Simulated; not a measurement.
**The 1T-PtSe2 monolayer under a gate**

How does the 1T-PtSe2 monolayer take up charge from its gate?

Method: plane-wave DFT, PBE-D3(BJ), built-in PAW, in the first sound run; inputs show where later runs differ.

## Step 1: Starting point

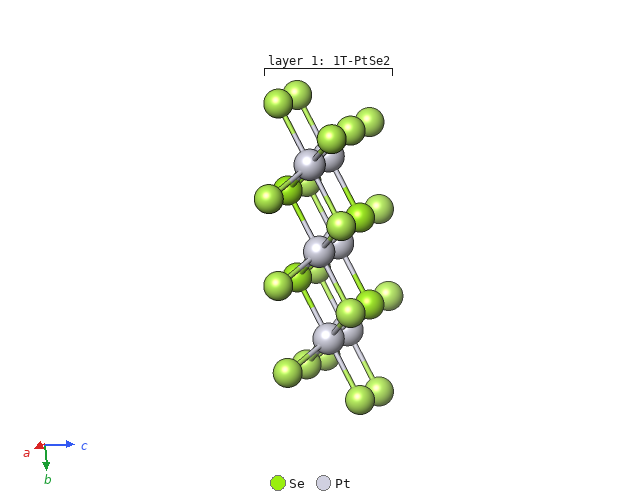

The starting structure, seen from the side, with the c axis across the page (selenium green, platinum light grey). 1×2×1 cells are drawn. Some periodic images of atoms are drawn too.

The cell holds 3 atoms: 2 Se and 1 Pt. Cell: a = 3.750 Å, b = 3.750 Å, c = 35.568 Å, α = 90.0°, β = 90.0°, γ = 120.0°. Vacuum lies along c.

Coordinates:

```cif
data_structure
_symmetry_space_group_name_H-M 'P 1'
_symmetry_Int_Tables_number 1
_cell_length_a 3.7500
_cell_length_b 3.7500
_cell_length_c 35.5677
_cell_angle_alpha 90.000
_cell_angle_beta 90.000
_cell_angle_gamma 120.000
_cell_volume 433.16
loop_
_atom_site_label
_atom_site_type_symbol
_atom_site_fract_x
_atom_site_fract_y
_atom_site_fract_z
_atom_site_occupancy
Se1 Se 0.66667 0.33333 0.46812 1
Pt2 Pt 0.00000 0.00000 0.50000 1
Se3 Se 0.33333 0.66667 0.53188 1
```

## Step 2: Relaxing the slab

The starting cell is a guess, so the in-plane lattice and the atoms are relaxed first, with the slab cut off from its images along the normal.

input.yaml

```yaml
crystal:
  lattice:
    - [3.75, 0.0, 0.0]
    - [-1.875, 3.2475952642, 0.0]
    - [0.0, 0.0, 35.5677177975]
  atoms:
    - { symbol: Se, position: [0.6666666667, 0.3333333333, 0.4681211231] }
    - { symbol: Pt, position: [0.0, 0.0, 0.5] }
    - { symbol: Se, position: [0.3333333333, 0.6666666667, 0.5318788769] }
  periodic: [true, true, false]
kpoints:
  mp_grid: { grid: [12, 12, 1] }
hamiltonian:
  xc: pbe
  dispersion: d3bj
scf:
  occupations: { method: fermi_dirac, width: 0.05 }
  convergence: { dr2_threshold: 1.0e-09 }
relax:
  f_tol: 0.004
  max_steps: 90
  cell: {}
output:
  write_potential: true
  write_density: true
  volumetric_format: npy
```

On the command line:

```bash
$ dft run input.yaml --threads 4 --pin off --max-ram 6144MiB --backend cpu --events-out ev --progress --plain --runs-dir out
```

Numbers of over 12 decimals in the logs are rounded to 6 here.

Output:

```text
Warning: relax.cell: scf.convergence.dr2_threshold = 1e-9 eV is looser than the 1.99339654321e-10 eV advised for a relaxation that steers and ends on the stress (1e-10 eV for each atom of the cell: 3, times the square of relax.cell.stress_2d_tol = 0.05 N/m over 12.3 Å (the atoms' height at the walk's start and 5 Å past either face), 4.076e-2 GPa, over a crystal's default 0.05). What an SCF threshold leaves in a stress goes as its square root, and in the free energy as the threshold itself, and one threshold admits the most on a small cell: [figures from the program's tests cut] Set scf.convergence.dr2_threshold to 1.99339654321e-10 eV or tighter. [rest of the remark cut]
Engine: dft, aarch64-unknown-linux-gnu
Pseudopotentials: kind: paw
Pseudopotential: Se, paw, valence charge 16, recommended cutoff 420 eV (normal), Se.paw
Pseudopotential: Pt, paw, valence charge 18, recommended cutoff 420 eV (normal), Pt.paw
Functional definition: PBE
  parameter kappa = 0.804
  parameter beta = 0.066725
  exchange = pbe_x(kappa = kappa, mu = beta*pi^2/3)
  correlation = pbe_c(beta = beta)
Crystal: 3 atoms, lattice volume = 433.161 Å³
Basis set: ecut = 420 eV, 8519 PW (Γ), exchange–correlation on 54×54×480 points (8 copies of the dense FFT grid, shifted against one another)
Bands: 30, of which v1, the nominal top of the filled ones, is band 25 counted from 1 (24 counted from 0)
Symmetry: 12 space group operations
Space group: P-3m1 (ITA 164), of the structure as read, at distance tolerance 7.6e-5 Å
k-points: 19 of 144
Non-local potential: Se, projectors of the file, l = 0: 2, l = 1: 2, l = 2: 3, l = 3: 1
Non-local potential: Pt, projectors of the file, l = 0: 3, l = 1: 2, l = 2: 2, l = 3: 1
PAW form: soft (Blöchl's): semilocal exchange-correlation on the pseudo side does not see the compensation charge
PAW one-centre angular grid: Se, 590 points (default); XC on 64 Gauss nodes
PAW one-centre angular grid: Pt, 590 points (default); XC on 64 Gauss nodes
Initial density: superposition of atomic densities (neutral atoms: chi_scale 0, normalization atom), corrected by the library's trained network
Initial wavefunctions: pseudopotential atomic-orbital guess
Functional: x = pbe(κ = 0.804, μ = 0.219515), c = pbe(β = 0.066725)
SCF iter   1: F=—  HF=-23462.901114 eV  |F-HF|=—  |Δ(HF+E_count)|=         —  Δρ=1.40e-3  dr2=9.14e-3  ethr=1.77e-3  ⟨swp⟩=13.9  Hψ=3775  notcnv=0
preconditioner: auto → Resta (q_TF=auto, 1.904 Å⁻¹)  ε∞=1.7  [insulator: Δε(μ)=1.153 eV  Ē_g=9.910 eV  σ=0.050 eV  W_gap=1.00  n_scr=20 (ndim 8)  ℏωp=8.4 eV  f_vac=0.830  D(μ)=0.00/eV (n_scr^D=0)  ε∞_Penn≈1.7  vacuum switching on, ρ_ref=7.1e-3 e/Å³]
SCF iter   2: F=—  HF=-23462.892899 eV  |F-HF|=—  |Δ(HF+E_count)|=   8.21e-3  Δρ=5.61e-4  dr2=9.16e-4  ethr=1.83e-5  ⟨swp⟩=4.1  Hψ=1653  notcnv=0  defer=6
SCF iter   3: F=—  HF=-23462.893001 eV  |F-HF|=—  |Δ(HF+E_count)|=   1.02e-4  Δρ=1.41e-4  dr2=4.59e-5  ethr=1.83e-6  ⟨swp⟩=3.0  Hψ=990  notcnv=0  defer=6
SCF iter   4: F=—  HF=-23462.893049 eV  |F-HF|=—  |Δ(HF+E_count)|=   4.84e-5  Δρ=4.15e-5  dr2=8.52e-6  ethr=9.17e-8  ⟨swp⟩=3.1  Hψ=1305  notcnv=0  defer=6
SCF iter   5: F=—  HF=-23462.893054 eV  |F-HF|=—  |Δ(HF+E_count)|=   4.45e-6  Δρ=2.66e-5  dr2=4.55e-6  ethr=1.70e-8  ⟨swp⟩=4.1  Hψ=1416  notcnv=0  defer=6
SCF iter   6: F=—  HF=-23462.893116 eV  |F-HF|=—  |Δ(HF+E_count)|=   6.25e-5  Δρ=1.15e-5  dr2=7.81e-7  ethr=9.11e-9  ⟨swp⟩=2.0  Hψ=673  notcnv=0  defer=6
SCF iter   7: F=—  HF=-23462.893116 eV  |F-HF|=—  |Δ(HF+E_count)|=   6.46e-8  Δρ=2.87e-6  dr2=5.22e-8  ethr=1.56e-9  ⟨swp⟩=3.0  Hψ=891  notcnv=0  defer=6
SCF iter   8: F=—  HF=-23462.893116 eV  |F-HF|=—  |Δ(HF+E_count)|=   5.07e-9  Δρ=4.76e-7  dr2=1.45e-9  ethr=1.04e-10  ⟨swp⟩=2.8  Hψ=944  notcnv=0  defer=6
SCF iter   9: F=-23462.893116 eV  HF=-23462.893116 eV  |F-HF|=3.49e-10  |Δ(HF+E_count)|=  6.69e-10  Δρ=8.37e-8  dr2=3.68e-11  ethr=2.00e-12  ⟨swp⟩=12.5  Hψ=4295  notcnv=0
SCF 1 converged in 9 iterations: F = -23462.893116 eV  dr2 = 3.68e-11
  greatest PAW one-centre occupation: 1.000 electrons in one spin orbital (limit 2), on the Pt atom at site 1 (counted from 0), in its partial waves of l = 0
relax step   1: F+E_penalty+E_count = -23462.89311617 eV  Δ(F+E_penalty+E_count) = +0.000e0 eV  max|allowed force component| = 2.134e0 eV/Å  Δτ_max = 0.0000 Å  P = +5.448 N/m  Ω = 433.161 Å³  fix = [c, alpha, beta]  reactions: c +0.000 N/m  (9 SCF iters, accepted)
Crystal: 3 atoms, lattice volume = 434.381 Å³
Initial density: handed on by an earlier stage of this run
Initial wavefunctions: those handed on with the density
iter 1 solved again at ethr=1.21e-4 eV; its pass at ethr=3.10e-3 eV (dr2=6.06e-2 eV) is discarded
SCF iter   1: F=—  HF=-23463.233078 eV  |F-HF|=—  |Δ(HF+E_count)|=         —  Δρ=5.00e-3  dr2=6.14e-2  ethr=1.21e-4  ⟨swp⟩=2.8  Hψ=3756  notcnv=0
preconditioner: auto → Resta (q_TF=auto, 1.903 Å⁻¹)  ε∞=1.8  [insulator: Δε(μ)=1.348 eV  Ē_g=9.231 eV  σ=0.050 eV  W_gap=1.00  n_scr=20 (ndim 8)  ℏωp=8.4 eV  f_vac=0.819  D(μ)=0.00/eV (n_scr^D=0)  ε∞_Penn≈1.8  vacuum switching on, ρ_ref=6.2e-3 e/Å³]
SCF iter   2: F=—  HF=-23463.225701 eV  |F-HF|=—  |Δ(HF+E_count)|=   7.38e-3  Δρ=2.76e-3  dr2=2.36e-2  ethr=1.21e-4  ⟨swp⟩=3.9  Hψ=1255  notcnv=0
SCF iter   3: F=—  HF=-23463.227294 eV  |F-HF|=—  |Δ(HF+E_count)|=   1.59e-3  Δρ=1.81e-3  dr2=2.20e-2  ethr=4.72e-5  ⟨swp⟩=2.9  Hψ=984  notcnv=0
SCF iter   4: F=—  HF=-23463.224119 eV  |F-HF|=—  |Δ(HF+E_count)|=   3.17e-3  Δρ=3.60e-4  dr2=4.08e-4  ethr=4.39e-5  ⟨swp⟩=2.9  Hψ=1004  notcnv=0  defer=3
SCF iter   5: F=—  HF=-23463.224147 eV  |F-HF|=—  |Δ(HF+E_count)|=   2.80e-5  Δρ=8.48e-5  dr2=2.54e-5  ethr=8.15e-7  ⟨swp⟩=3.4  Hψ=1043  notcnv=0  defer=3
SCF iter   6: F=—  HF=-23463.224110 eV  |F-HF|=—  |Δ(HF+E_count)|=   3.69e-5  Δρ=1.84e-5  dr2=2.62e-6  ethr=5.09e-8  ⟨swp⟩=3.4  Hψ=1126  notcnv=0  defer=3
SCF iter   7: F=—  HF=-23463.224169 eV  |F-HF|=—  |Δ(HF+E_count)|=   5.86e-5  Δρ=6.64e-6  dr2=2.47e-7  ethr=5.23e-9  ⟨swp⟩=3.7  Hψ=1255  notcnv=0  defer=3
SCF iter   8: F=—  HF=-23463.224169 eV  |F-HF|=—  |Δ(HF+E_count)|=   1.54e-7  Δρ=1.90e-6  dr2=2.27e-8  ethr=4.93e-10  ⟨swp⟩=2.9  Hψ=883  notcnv=0  defer=3
SCF iter   9: F=-23463.224169 eV  HF=-23463.224169 eV  |F-HF|=6.48e-10  |Δ(HF+E_count)|=   6.79e-9  Δρ=3.67e-7  dr2=8.40e-10  ethr=2.00e-12  ⟨swp⟩=10.9  Hψ=4794  notcnv=0
SCF 2 converged in 9 iterations: F = -23463.224169 eV  dr2 = 8.40e-10
relax step   2: F+E_penalty+E_count = -23463.22416889 eV  Δ(F+E_penalty+E_count) = -3.311e-1 eV  max|allowed force component| = 3.425e-1 eV/Å  Δτ_max = 0.1948 Å  P = -2.085 N/m  Ω = 434.381 Å³  energy of the carried Pulay correction = -3.882e-5 eV  fix = [c, alpha, beta]  reactions: c -0.000 N/m  (9 SCF iters, accepted)
Crystal: 3 atoms, lattice volume = 434.011 Å³
iter 1 solved again at ethr=2.53e-6 eV; its pass at ethr=3.10e-3 eV (dr2=1.26e-3 eV) is discarded
SCF iter   1: F=—  HF=-23463.235598 eV  |F-HF|=—  |Δ(HF+E_count)|=         —  Δρ=6.69e-4  dr2=1.17e-3  ethr=2.53e-6  ⟨swp⟩=3.1  Hψ=2979  notcnv=0
preconditioner: auto → Resta (q_TF=auto, 1.903 Å⁻¹)  ε∞=1.8  [insulator: Δε(μ)=1.414 eV  Ē_g=9.285 eV  σ=0.050 eV  W_gap=1.00  n_scr=20 (ndim 8)  ℏωp=8.4 eV  f_vac=0.822  D(μ)=0.00/eV (n_scr^D=0)  ε∞_Penn≈1.8  vacuum switching on, ρ_ref=6.3e-3 e/Å³]
SCF iter   2: F=—  HF=-23463.235456 eV  |F-HF|=—  |Δ(HF+E_count)|=   1.42e-4  Δρ=3.71e-4  dr2=4.72e-4  ethr=2.35e-6  ⟨swp⟩=3.4  Hψ=1064  notcnv=0
SCF iter   3: F=—  HF=-23463.235462 eV  |F-HF|=—  |Δ(HF+E_count)|=   6.07e-6  Δρ=2.45e-4  dr2=3.68e-4  ethr=9.45e-7  ⟨swp⟩=2.8  Hψ=879  notcnv=0
SCF iter   4: F=—  HF=-23463.235416 eV  |F-HF|=—  |Δ(HF+E_count)|=   4.66e-5  Δρ=4.67e-5  dr2=7.22e-6  ethr=7.36e-7  ⟨swp⟩=2.8  Hψ=826  notcnv=0
SCF iter   5: F=—  HF=-23463.235402 eV  |F-HF|=—  |Δ(HF+E_count)|=   1.38e-5  Δρ=1.23e-5  dr2=6.65e-7  ethr=1.44e-8  ⟨swp⟩=3.6  Hψ=1112  notcnv=0
SCF iter   6: F=—  HF=-23463.235461 eV  |F-HF|=—  |Δ(HF+E_count)|=   5.92e-5  Δρ=3.00e-6  dr2=7.97e-8  ethr=1.33e-9  ⟨swp⟩=3.2  Hψ=992  notcnv=0
SCF iter   7: F=—  HF=-23463.235461 eV  |F-HF|=—  |Δ(HF+E_count)|=   2.20e-8  Δρ=1.31e-6  dr2=1.51e-8  ethr=1.59e-10  ⟨swp⟩=3.9  Hψ=1249  notcnv=0
SCF iter   8: F=-23463.235461 eV  HF=-23463.235461 eV  |F-HF|=8.88e-10  |Δ(HF+E_count)|=   5.69e-9  Δρ=2.69e-7  dr2=4.05e-10  ethr=2.00e-12  ⟨swp⟩=10.4  Hψ=4446  notcnv=0
SCF 3 converged in 8 iterations: F = -23463.235461 eV  dr2 = 4.05e-10
relax step   3: F+E_penalty+E_count = -23463.23546122 eV  Δ(F+E_penalty+E_count) = -1.129e-2 eV  max|allowed force component| = 4.246e-2 eV/Å  Δτ_max = 0.0263 Å  P = -1.254 N/m  Ω = 434.011 Å³  energy of the carried Pulay correction = -2.709e-5 eV  fix = [c, alpha, beta]  reactions: c -0.000 N/m  (8 SCF iters, accepted)
[...]
relax step   4: F+E_penalty+E_count = -23463.24517751 eV  Δ(F+E_penalty+E_count) = -9.716e-3 eV  max|allowed force component| = 1.199e-2 eV/Å  Δτ_max = 0.0114 Å  P = -0.403 N/m  Ω = 427.272 Å³  energy of the carried Pulay correction = +1.890e-4 eV  fix = [c, alpha, beta]  reactions: c -0.000 N/m  (8 SCF iters, accepted)
[...]
relax step   5: F+E_penalty+E_count = -23463.24687179 eV  Δ(F+E_penalty+E_count) = -1.694e-3 eV  max|allowed force component| = 1.472e-3 eV/Å  Δτ_max = 0.0109 Å  P = +0.013 N/m  Ω = 423.164 Å³  energy of the carried Pulay correction = +3.224e-4 eV  fix = [c, alpha, beta]  reactions: c +0.000 N/m  (7 SCF iters, accepted)
Basis set: ecut = 420 eV, 8303 PW (Γ), exchange–correlation on 50×50×480 points (8 copies of the dense FFT grid, shifted against one another)
Initial wavefunctions: pseudopotential atomic-orbital guess (no wavefunctions were taken with the density)
iter 1 solved again at ethr=5.27e-7 eV; its pass at ethr=3.10e-3 eV (dr2=2.64e-4 eV) is discarded
SCF iter   1: F=—  HF=-23463.246551 eV  |F-HF|=—  |Δ(HF+E_count)|=         —  Δρ=1.66e-5  dr2=1.89e-7  ethr=5.27e-7  ⟨swp⟩=6.1  Hψ=5794  notcnv=0
eigensolver tolerance schedule: the retry pair's looser diagonalisation over-reported the residual by 1393.43 of it (diagonalisation noise at 0.31 of the residual, at the tolerance the schedule requests for it); recorded, not acted on — ethr = c·dr2/N_el stays at c = 1.0e-1
preconditioner: auto → Resta (q_TF=auto, 1.911 Å⁻¹)  ε∞=1.8  [insulator: Δε(μ)=1.379 eV  Ē_g=9.367 eV  σ=0.050 eV  W_gap=1.00  n_scr=20 (ndim 8)  ℏωp=8.5 eV  f_vac=0.820  D(μ)=0.00/eV (n_scr^D=0)  ε∞_Penn≈1.8  vacuum switching on, ρ_ref=6.4e-3 e/Å³]
SCF iter   2: F=—  HF=-23463.246571 eV  |F-HF|=—  |Δ(HF+E_count)|=   2.01e-5  Δρ=8.21e-6  dr2=5.18e-8  ethr=3.78e-10  ⟨swp⟩=4.8  Hψ=1710  notcnv=0
SCF iter   3: F=—  HF=-23463.246571 eV  |F-HF|=—  |Δ(HF+E_count)|=   3.83e-8  Δρ=3.35e-6  dr2=6.86e-8  ethr=1.04e-10  ⟨swp⟩=3.0  Hψ=1247  notcnv=0
SCF iter   4: F=—  HF=-23463.246571 eV  |F-HF|=—  |Δ(HF+E_count)|=   1.07e-8  Δρ=1.03e-6  dr2=1.18e-9  ethr=1.04e-10  ⟨swp⟩=3.2  Hψ=946  notcnv=0
SCF iter   5: F=-23463.246571 eV  HF=-23463.246571 eV  |F-HF|=8.73e-11  |Δ(HF+E_count)|=   1.48e-9  Δρ=2.56e-7  dr2=8.86e-11  ethr=2.00e-12  ⟨swp⟩=17.2  Hψ=4580  notcnv=0
SCF 6 converged in 5 iterations: F = -23463.246571 eV  dr2 = 8.86e-11
relax step   6: F+E_penalty+E_count = -23463.24657074 eV  Δ(F+E_penalty+E_count) = +3.011e-4 eV  max|allowed force component| = 1.563e-3 eV/Å  Δτ_max = 0.0000 Å  P = +0.012 N/m  Ω = 423.164 Å³  fix = [c, alpha, beta]  reactions: c +0.000 N/m  stress off target by 1.22e-2 N/m on what of the cell is left free  SCF on the basis re-selected at this cell (its energy is not comparable with the rows above)  (5 SCF iters)
basis re-selected at this cell: Δ(F+E_penalty+E_count) = +3.011e-4 eV, ΔP = -0.001 N/m vs the last step (what re-selecting the basis moved, of the pressure what is left beyond the Pulay correction that the steps carried, after the strain that the cell walked since its last selection, with what the two solves' SCF thresholds leave and, on support functions, any second-order correction that the steps lacked; it is no measure of the basis error at this ecutwfc). The dense FFT grid was sized anew with the basis: this SCF ran on 25×25×240 points, the steps before it on 27×27×240, so part of this shift can come from that change (see relax.cell in the input reference). [rest of the remark cut]
SCF converged after 5 iterations
Free energy (F): -23463.246571 eV
Harris-Foulkes:  -23463.246571 eV  (|F-HF|=8.73e-11)
Internal energy: -23463.246570 eV  (E = F + TS)
E sigma→0 (E₀):  -23463.246571 eV
Entropy (-TS):   -0.000000 eV (-0.000 meV/atom)
Fermi energy:    -4.941990 eV
--- Per-component energies (eV) ---
  E_band       = -1846.878334
  E_kinetic    = 873.346212
  E_local      = -150353.707818  (includes V_loc(G=0)·N_el)
  E_nonlocal   = -990.959614
  E_hartree    = 74488.021943
  E_xc         = -469.810391
  E_vxc        = -498.652863  (∫ρ·V_xc dr)
  E_paw        = -13277.691160  (= ΣΔE_a)
  E_vpaw       = 147.052081  (= ΣTr[D̂ρ^β])
  E_aug_tail   = -0.000983  (compensation charges beyond the density's cutoff)
  E_ewald      = 66268.451109
  E_disp       = -0.895868  (pairwise vdW)
  E_smearing   = -0.000000  (= −TS)
  E_closure    = -0.000000  (closes the sum)
  Σ components = -23463.246571   (vs F -23463.246571, Δ=0.00e0)
--- Forces (eV/Å), atoms counted from 1 ---
  atom   1  Se    -0.00000000     0.00000000    -0.00156299
  atom   2  Pt    -0.00000000     0.00000000     0.00000000
  atom   3  Se    -0.00000000     0.00000000     0.00156299
  max |Σ_I F_I| component: 1.04e-17 eV/Å
--- 2D stress c σ (N/m, compression-positive) ---
        0.012201       0.000000       0.000000
        0.000000       0.012201      -0.000000
        0.000000      -0.000000       0.000000
  P = ½ c Tr σ = 0.0122 N/m
--- Band table (eV; the first three rows and the last of 19) ---
  k-point 0: bands = [... 21 lower, -6.9569, -6.3278, -5.6532, -5.6532, -2.6882, -2.6882, -1.1462, -0.4468, ... 1 higher]
  k-point 1: bands = [... 21 lower, -7.1963, -6.1966, -5.7138, -5.6491, -3.1882, -2.8023, -0.8886, -0.3252, ... 1 higher]
  k-point 2: bands = [... 21 lower, -7.6440, -5.9421, -5.8567, -5.7196, -4.0181, -3.0090, -0.3471, -0.0400, ... 1 higher]
  k-point 18: bands = [... 21 lower, -8.1864, -7.9631, -6.6346, -6.6346, -3.8765, -3.8765, 0.3941, 2.4579, ... 1 higher]
  the weakly bound empty levels are not read free of the cell's end (no_gap_told)
--- Relaxed structure (5 steps of the walk, 5 accepted, 1 SCFs on fresh bases) ---
  F+E_penalty+E_count = -23463.24657074 eV   max|allowed force component| = 1.563e-3 eV/Å   (the final SCF, on the basis selected at the relaxed cell)
  cell:  # Å, volume = 423.1638 Å³
    - [3.706474, 0, 0]
    - [-1.853237, 3.209901, 0]
    - [0, 0, 35.5677177975]
  atoms:
    - { symbol: Se, position: [0.666667, 0.333333, 0.462755] }
    - { symbol: Pt, position: [0, 0, 0.500000] }
    - { symbol: Se, position: [0.333333, 0.666667, 0.537245] }
```

It took 25 s on 4 threads of Arm Neoverse V1, shared host; peak memory 0.84 GiB.

Step by step:

```csv
step,energy less that of the first step (eV),largest force component (eV/Å),volume (Å³)
1,0.0000,2.1337,433.16
2,-0.3311,0.3425,434.38
3,-0.3423,0.0425,434.01
4,-0.3521,0.0120,427.27
5,-0.3538,0.0015,423.16
6*,-0.3535,0.0016,423.16
```

Relaxation steps marked * repeat the geometry before them on a plane-wave basis chosen anew for their cell, so energy and pressure can jump there.

The run keeps the 12 symmetry operations that it works with, so distortions that break them were not tested.

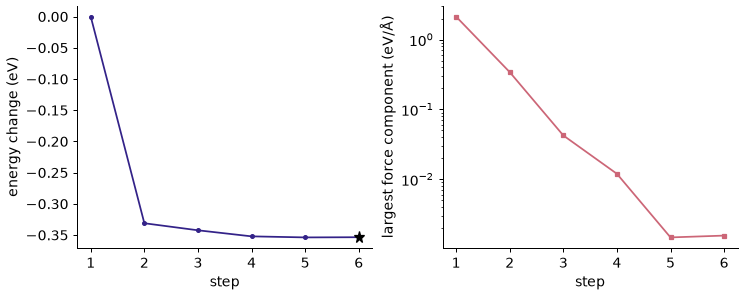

Energy and largest force along the relaxation. Stars mark steps on a basis chosen anew.

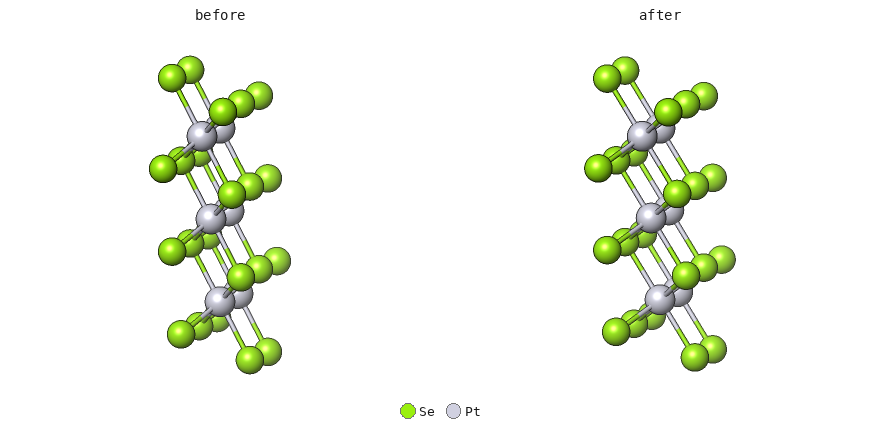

The structure before and after the relaxation, drawn at the same scale.

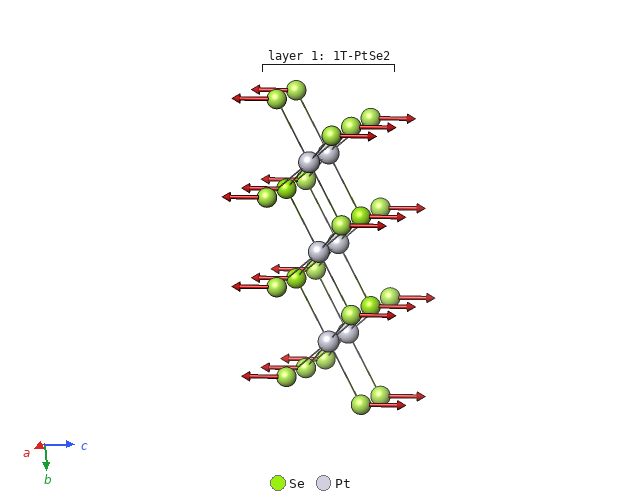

Displacements in the relaxation, exaggerated, measured against the changing cell; the longest in the cell stands for 0.19 Å. 1×2×1 cells are drawn. Some periodic images of atoms are drawn too.

```csv
cell as run,before,after,change
a (Å),3.750,3.706,-1.2 %
b (Å),3.750,3.706,-1.2 %
```

The atoms that moved most (Å, along periodic axes as changes of fractional coordinates times the final cell, across vacuum about the mean position):

```csv
atom,dx,dy,dz,length
Se1,0.000,0.000,-0.191,0.191
Se3,0.000,0.000,0.191,0.191
```

Final coordinates:

```xyz
3
Lattice="3.7065 0.0000 0.0000 -1.8532 3.2099 0.0000 0.0000 0.0000 35.5677" Properties=species:S:1:pos:R:3
Se    1.8532    1.0700   16.4591
Pt    0.0000    0.0000   17.7839
Se    0.0000    2.1399   19.1086
```

The lattice constant a goes from 3.750 to 3.706 Å.

(Part 1 of 4 ends here.)

[Logs are printed without paths, hosts, clocks, repeated set-up lines and the standing remarks that a program may print on its own settings, such as how far it seeks lower states.]

[Hosts, paths, dates, database ids (printed as entryN), source tags and the programs' standing remarks are cut or masked in the printed files.]

[Maps of the electrostatic potential energy from the program leave out the sawtooth potential of an applied field or a dipole correction, so their vacuum need not be flat; planar profiles and work functions include it.]
